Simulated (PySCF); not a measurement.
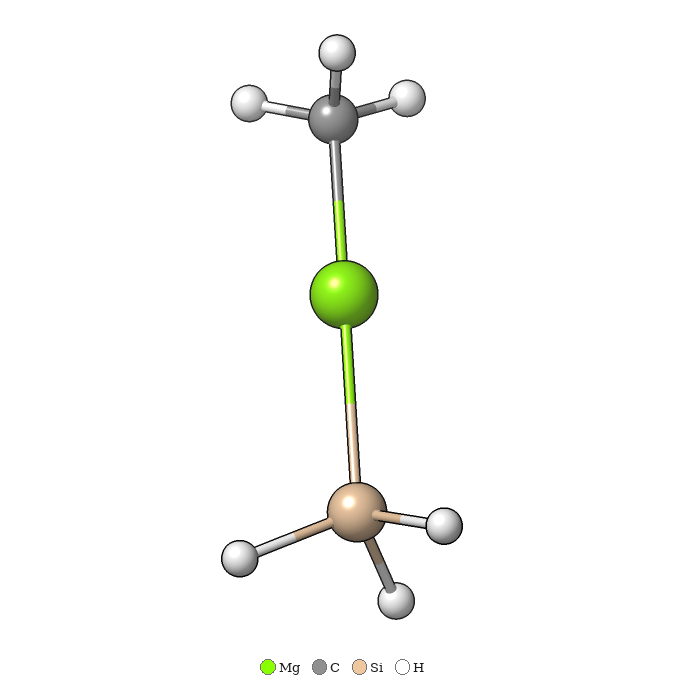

The geometry was computed by an optimisation with PBE0-D4/def2-TZVP. No frequency run is at hand to confirm it as a minimum. Properties computed with RHF-CCSD(T), frozen core/def2-TZVPP, density fitting (PySCF 2.14.0).

### What is the T1 diagnostic?

0.010.

Time and hardware: the CCSD(T)/def2-TZVPP run behind this (9 atoms in its input) took 4.9 min on 4 threads of Arm Neoverse V1. The host was shared with other jobs, which can slow a run.
